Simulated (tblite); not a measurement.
## Geometry relaxation of C3H16BNSi2

The run: geometry relaxation of C3H16BNSi2. Method and program: GFN2-xTB geometry optimisation, gas phase (tblite 0.8.0).

It belongs to a series of runs on one base structure; here: C replaced by Si.

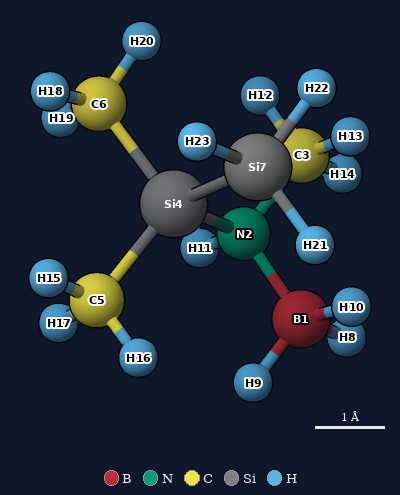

The input geometry (ball-and-stick view, seen at a tilt; atoms are numbered from 1 in the order of the input).

## Results in brief

| quantity | value |
| --- | --- |
| outcome | converged |
| total energy | −604.0262 eV |
| hardware | 1 CPU thread, shared host |
| wall time | 0.87 s |
| peak memory | 0.18 GiB |

## Input
```
{"job": {"kind": "relax", "xc": "GFN2-xTB", "basis": "xTB"}, "charge": 0, "multiplicity": 1}
B     -1.958900     0.596600    -0.804200
N     -1.201900    -0.260000     0.215500
C     -1.418400     0.221500     1.595500
Si     0.573800    -0.298700    -0.166900
C      0.849900    -0.979800    -1.874400
C      1.452900    -1.440400     1.034800
Si     1.511700     1.727400    -0.028900
H     -3.125100     0.611200    -0.536400
H     -1.848000     0.140700    -1.897900
H     -1.575200     1.723400    -0.792800
H     -1.562300    -1.245500     0.160400
H     -0.927200    -0.435300     2.334400
H     -1.059000     1.266600     1.731300
H     -2.509000     0.205500     1.833600
H      1.934400    -1.118600    -2.045700
H      0.461800    -0.258500    -2.620700
H      0.325600    -1.945200    -1.985300
H      2.512400    -1.564400     0.718700
H      0.959200    -2.427600     1.048900
H      1.438300    -1.003000     2.063300
H      0.867900     2.632800    -0.989300
H      1.342000     2.257100     1.337000
H      2.950300     1.621300    -0.320800
```

The first line tells a small driver script what to run in tblite; the rest is the geometry in Å.

Launched with:
```bash
OMP_NUM_THREADS=1 python <driver script> task.json out
```

## The program's output
```
step      E/eV     max force
  0    -603.49641    2.191
  1    -603.69959    0.898
  2    -603.78580    0.407
  3    -603.82133    0.408
  4    -603.85984    0.472
  5    -603.88093    0.344
  6    -603.89977    0.290
  7    -603.91646    0.314
  8    -603.93111    0.403
  9    -603.94308    0.379
 10    -603.95102    0.215
 11    -603.95534    0.121
 12    -603.95878    0.155
 13    -603.96186    0.196
 14    -603.96456    0.168
 15    -603.96691    0.141
 16    -603.96884    0.138
 17    -603.97057    0.126
 18    -603.97250    0.161
 19    -603.97491    0.177
 20    -603.97767    0.214
 21    -603.98013    0.173
 22    -603.98183    0.077
 23    -603.98296    0.072
 24    -603.98400    0.098
 25    -603.98524    0.142
 26    -603.98655    0.133
 27    -603.98761    0.073
 28    -603.98823    0.054
 29    -603.98861    0.045
 30    -603.98892    0.042
 31    -603.98922    0.038
 32    -603.98953    0.050
 33    -603.98986    0.050
 34    -603.99019    0.042
 35    -603.99053    0.038
 36    -603.99087    0.045
 37    -603.99120    0.047
 38    -603.99149    0.033
 39    -603.99171    0.032
 40    -603.99189    0.033
 41    -603.99207    0.036
 42    -603.99227    0.034
 43    -603.99250    0.039
 44    -603.99276    0.046
 45    -603.99306    0.053
 46    -603.99337    0.045
 47    -603.99371    0.049
 48    -603.99411    0.056
 49    -603.99470    0.075
 50    -603.99556    0.097
 51    -603.99666    0.105
 52    -603.99773    0.097
 53    -603.99855    0.060
 54    -603.99920    0.057
 55    -603.99993    0.063
 56    -604.00084    0.099
 57    -604.00177    0.093
 58    -604.00256    0.067
 59    -604.00328    0.064
 60    -604.00409    0.078
 61    -604.00506    0.112
 62    -604.00601    0.101
 63    -604.00678    0.056
 64    -604.00741    0.058
 65    -604.00795    0.069
 66    -604.00856    0.079
 67    -604.00923    0.063
 68    -604.01027    0.055
 69    -604.01073    0.057
 70    -604.01166    0.052
 71    -604.01227    0.055
 72    -604.01299    0.060
 73    -604.01363    0.055
 74    -604.01431    0.054
 75    -604.01510    0.068
 76    -604.01627    0.096
 77    -604.01785    0.123
 78    -604.01949    0.101
 79    -604.02065    0.071
 80    -604.02123    0.068
 81    -604.02175    0.051
 82    -604.02234    0.048
 83    -604.02284    0.039
 84    -604.02309    0.030
 85    -604.02327    0.032
 86    -604.02350    0.029
 87    -604.02380    0.038
 88    -604.02408    0.040
 89    -604.02427    0.030
 90    -604.02439    0.025
 91    -604.02450    0.026
 92    -604.02463    0.034
 93    -604.02479    0.040
 94    -604.02494    0.035
 95    -604.02506    0.022
 96    -604.02515    0.020
 97    -604.02522    0.020
 98    -604.02528    0.023
 99    -604.02534    0.022
100    -604.02541    0.020
101    -604.02549    0.021
102    -604.02557    0.021
103    -604.02565    0.016
104    -604.02572    0.021
105    -604.02581    0.021
106    -604.02589    0.018
107    -604.02597    0.018
108    -604.02604    0.017
109    -604.02611    0.022
110    -604.02617    0.021
111    -604.02621    0.012
112    -604.02624    0.009
```

## Trajectory as extended XYZ (Å, eV, eV/Å), 5 of the 113 frames kept, from step=0 to step=112
```
23
Properties=species:S:1:pos:R:3:forces:R:3 step=0 energy=-603.49641
B    -1.9589    0.5966   -0.8042   -1.3270   0.8110  -1.1030
N    -1.2019   -0.2600    0.2155    0.8040  -1.3950   1.4860
C    -1.4184    0.2215    1.5955   -0.6090  -0.1140   0.3180
Si    0.5738   -0.2987   -0.1669   -0.2710  -0.0110   0.0520
C     0.8499   -0.9798   -1.8744   -0.0280  -0.3460  -0.9620
C     1.4529   -1.4404    1.0348    0.2930  -0.4970   0.8620
Si    1.5117    1.7274   -0.0289    0.0580   1.2530  -0.0040
H    -3.1251    0.6112   -0.5364   -0.1800  -0.1560   0.2290
H    -1.8480    0.1407   -1.8979    0.2010  -0.2140  -0.1520
H    -1.5752    1.7234   -0.7928    0.3650   0.1530   0.1650
H    -1.5623   -1.2455    0.1604    0.1500   1.1960   0.0700
H    -0.9272   -0.4353    2.3344   -0.0340   0.2750  -0.2630
H    -1.0590    1.2666    1.7313   -0.2330  -0.8200  -0.3330
H    -2.5090    0.2055    1.8336    0.6980   0.1270  -0.2990
H     1.9344   -1.1186   -2.0457   -0.7130  -0.0430  -0.0510
H     0.4618   -0.2585   -2.6207    0.2550  -0.6810   0.3230
H     0.3256   -1.9452   -1.9853    0.3810   0.4310  -0.3190
H     2.5124   -1.5644    0.7187   -0.8890  -0.0010   0.3850
H     0.9592   -2.4276    1.0489    0.5000   0.3220   0.2470
H     1.4383   -1.0030    2.0633    0.1660  -0.6140  -0.7810
H     0.8679    2.6328   -0.9893    0.2920   0.0700   0.1540
H     1.3420    2.2571    1.3370    0.1810   0.1320  -0.0900
H     2.9503    1.6213   -0.3208   -0.0590   0.1230   0.0640
23
Properties=species:S:1:pos:R:3:forces:R:3 step=28 energy=-603.98823
B    -2.0107    0.6323   -0.8268   -0.0100   0.0170  -0.0180
N    -1.1085   -0.2590    0.2301   -0.0060  -0.0010  -0.0100
C    -1.4117    0.1689    1.5898   -0.0080   0.0160   0.0070
Si    0.6627   -0.2564   -0.1826   -0.0060  -0.0050   0.0010
C     0.8171   -1.0572   -1.9036   -0.0050  -0.0070   0.0060
C     1.4273   -1.4960    1.0709   -0.0170   0.0090  -0.0110
Si    1.5197    1.9009   -0.0255   -0.0190  -0.0430  -0.0050
H    -3.1408    0.5580   -0.4490   -0.0080   0.0010   0.0070
H    -1.8751    0.1394   -1.9035    0.0390   0.0030   0.0000
H    -1.5801    1.7472   -0.7702    0.0130   0.0060  -0.0020
H    -1.4967   -1.1878    0.0994   -0.0140  -0.0040  -0.0050
H    -0.9307   -0.4589    2.3426    0.0180  -0.0310  -0.0170
H    -1.0782    1.1959    1.7165    0.0380   0.0330   0.0050
H    -2.4887    0.1559    1.7450   -0.0310  -0.0350   0.0280
H     1.8606   -1.2331   -2.1494   -0.0060  -0.0040  -0.0040
H     0.4022   -0.4062   -2.6660   -0.0020  -0.0030   0.0060
H     0.2961   -2.0091   -1.9741    0.0040  -0.0150   0.0090
H     2.4656   -1.6812    0.8138   -0.0190   0.0070   0.0140
H     0.9194   -2.4588    1.0723    0.0050   0.0010  -0.0050
H     1.4140   -1.1179    2.0897    0.0180   0.0070  -0.0170
H     0.9900    2.8799   -0.9670   -0.0090   0.0040  -0.0210
H     1.3746    2.4575    1.3267    0.0010   0.0140   0.0200
H     2.9673    1.8127   -0.2689    0.0230   0.0310   0.0140
23
Properties=species:S:1:pos:R:3:forces:R:3 step=56 energy=-604.00084
B    -1.9557    0.7471   -0.8133    0.0030  -0.0350   0.0380
N    -1.0987   -0.2372    0.2018   -0.0400   0.0300  -0.0270
C    -1.3829    0.1066    1.5895   -0.0140  -0.0110   0.0030
Si    0.6705   -0.2620   -0.2102    0.0690  -0.0690  -0.0170
C     0.7930   -1.1514   -1.8955   -0.0050   0.0050   0.0090
C     1.4386   -1.4761    1.0704    0.0000   0.0010   0.0050
Si    1.4547    1.9218   -0.0428   -0.0240  -0.0290  -0.0250
H    -3.0993    0.6452   -0.4897   -0.0140   0.0020   0.0050
H    -1.7631    0.3413   -1.9177   -0.0110   0.0100  -0.0120
H    -1.5272    1.8536   -0.6539    0.0130  -0.0180   0.0360
H    -1.5163   -1.1429    0.0126   -0.0110   0.0030  -0.0110
H    -0.8685   -0.5635    2.2809   -0.0200   0.0030   0.0400
H    -1.0617    1.1299    1.7753    0.0170  -0.0250  -0.0150
H    -2.4545    0.0583    1.7764   -0.0190  -0.0040  -0.0230
H     1.8316   -1.2959   -2.1830   -0.0350   0.0130   0.0230
H     0.3131   -0.5684   -2.6757    0.0140  -0.0040   0.0270
H     0.3168   -2.1311   -1.8849    0.0240   0.0270   0.0140
H     2.4649   -1.7026    0.7969   -0.0300   0.0200  -0.0200
H     0.9072   -2.4253    1.1270    0.0030   0.0310  -0.0150
H     1.4688   -1.0579    2.0733    0.0000   0.0110  -0.0240
H     0.9743    2.8513   -1.0577    0.0240   0.0020  -0.0220
H     1.1692    2.5007    1.2780    0.0040   0.0120   0.0050
H     2.9202    1.8854   -0.1476    0.0510   0.0240   0.0050
23
Properties=species:S:1:pos:R:3:forces:R:3 step=84 energy=-604.02309
B    -1.9146    0.8694   -0.7314    0.0050  -0.0160   0.0020
N    -1.1095   -0.2404    0.1854    0.0010  -0.0020  -0.0090
C    -1.4316   -0.0382    1.5930    0.0210  -0.0050  -0.0080
Si    0.6662   -0.2531   -0.2216   -0.0090  -0.0100   0.0220
C     0.7729   -1.2097   -1.8703   -0.0070   0.0080   0.0140
C     1.4712   -1.4145    1.0762   -0.0040   0.0070   0.0060
Si    1.4454    1.9353   -0.1298    0.0100   0.0010   0.0020
H    -3.0742    0.7297   -0.4889   -0.0100   0.0100   0.0020
H    -1.6593    0.6251   -1.8708    0.0010  -0.0160  -0.0170
H    -1.4930    1.9406   -0.4013    0.0010   0.0100   0.0210
H    -1.5413   -1.1108   -0.1092   -0.0070   0.0060  -0.0150
H    -1.0107   -0.8226    2.2256   -0.0060  -0.0220  -0.0090
H    -1.0341    0.9219    1.9149    0.0050   0.0150  -0.0230
H    -2.5136   -0.0121    1.7214    0.0270  -0.0060   0.0120
H     1.8032   -1.2700   -2.2093   -0.0110   0.0130  -0.0050
H     0.1975   -0.7175   -2.6474    0.0020   0.0100   0.0020
H     0.4019   -2.2293   -1.7817   -0.0010  -0.0030   0.0000
H     2.4683   -1.6869    0.7446   -0.0060   0.0020   0.0130
H     0.9179   -2.3399    1.2228    0.0060   0.0040   0.0030
H     1.5793   -0.9342    2.0440   -0.0090  -0.0110   0.0160
H     1.1620    2.7242   -1.3233   -0.0020   0.0120  -0.0050
H     0.9781    2.6594    1.0584   -0.0110   0.0020  -0.0130
H     2.9131    1.9004    0.0087    0.0040  -0.0100  -0.0090
23
Properties=species:S:1:pos:R:3:forces:R:3 step=112 energy=-604.02624
B    -1.9136    0.8773   -0.7200    0.0060   0.0010   0.0050
N    -1.1096   -0.2477    0.1770    0.0020   0.0020   0.0050
C    -1.4230   -0.0669    1.5888   -0.0020  -0.0010   0.0020
Si    0.6687   -0.2563   -0.2138   -0.0050   0.0040  -0.0010
C     0.7707   -1.1957   -1.8711    0.0000  -0.0010  -0.0020
C     1.4569   -1.4061    1.1048   -0.0030   0.0030  -0.0040
Si    1.4550    1.9313   -0.1546   -0.0030  -0.0040   0.0010
H    -3.0732    0.7426   -0.4726    0.0020   0.0000  -0.0050
H    -1.6649    0.6450   -1.8644   -0.0040   0.0000   0.0000
H    -1.4851    1.9419   -0.3751    0.0020   0.0030  -0.0010
H    -1.5448   -1.1105   -0.1345    0.0000   0.0050   0.0060
H    -1.0153   -0.8722    2.2036   -0.0020  -0.0010  -0.0020
H    -1.0059    0.8808    1.9238   -0.0020  -0.0040  -0.0050
H    -2.5028   -0.0237    1.7254   -0.0010  -0.0010   0.0010
H     1.7938   -1.2262   -2.2336    0.0040   0.0020   0.0030
H     0.1698   -0.7019   -2.6281   -0.0030   0.0020  -0.0010
H     0.4230   -2.2242   -1.7938    0.0030  -0.0040   0.0070
H     2.4696   -1.6583    0.8071   -0.0020   0.0010   0.0020
H     0.9168   -2.3423    1.2309    0.0070  -0.0010  -0.0040
H     1.5223   -0.9276    2.0778   -0.0010  -0.0060  -0.0010
H     1.1889    2.6924   -1.3710    0.0020   0.0030   0.0010
H     0.9765    2.6904    1.0061    0.0000  -0.0020  -0.0030
H     2.9213    1.8849   -0.0027    0.0000   0.0010  -0.0050
```

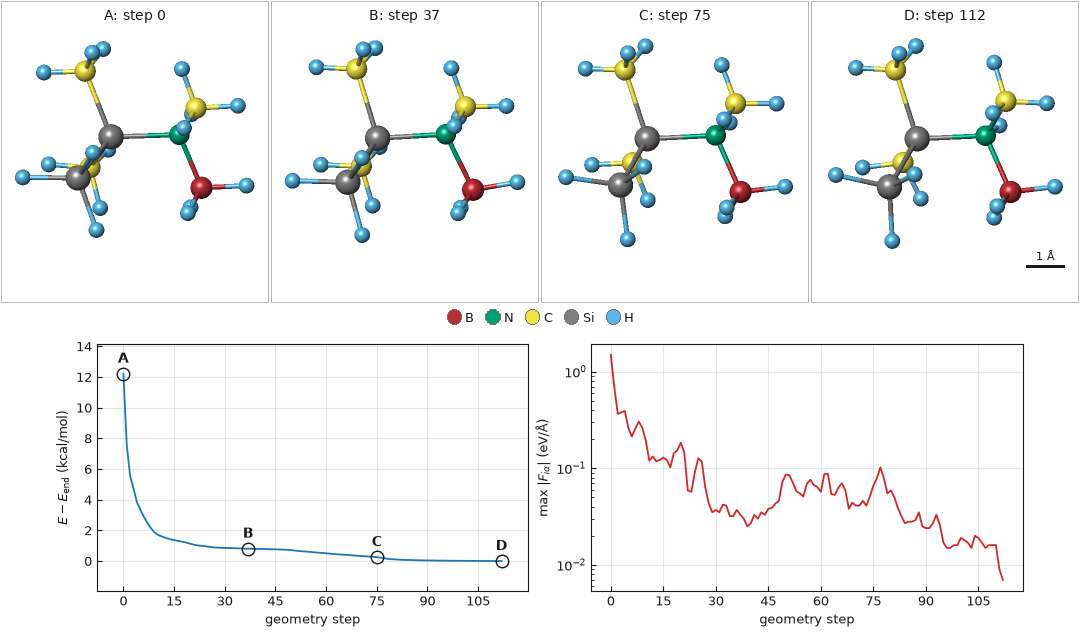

Frames of the relaxation (ball-and-stick view, seen at a tilt) above the curves, on which the letters mark them (steps are counted from 0).

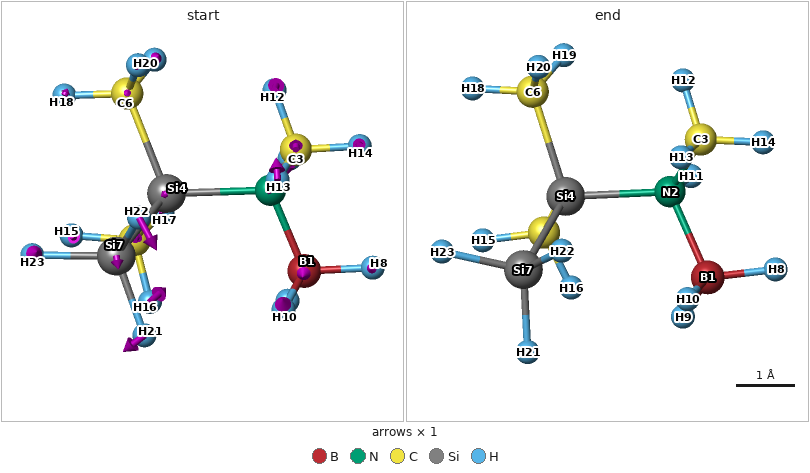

Before (left) and after (right) the relaxation, at one scale (ball-and-stick view, seen at a tilt). The pink arrows give the displacements, at true length. After 112 geometry steps the energy has fallen by 12.2 kcal/mol. The largest force component goes from 1.5 to 0.007 eV/Å. The atom that moves furthest after the best rigid fit is H22 (0.66 Å). By element the largest moves are H 0.66 Å, B 0.30 Å, C 0.29 Å, Si 0.25 Å, N 0.10 Å. Distances before and after: B1–N2 1.532 → 1.648 Å, Si4–Si7 2.237 → 2.325 Å, Si4–C5 1.859 → 1.908 Å, Si4–C6 1.876 → 1.919 Å. Among the angles that change: C5–Si4–Si7 109.0° → 117.9°, B1–N2–H11 108.7° → 101.8°, N2–Si4–C5 110.3° → 103.9°. (Atoms are counted from 1 in the order of the input.)

Hardware used: one thread of Arm Neoverse V2. The machine was shared with other jobs.
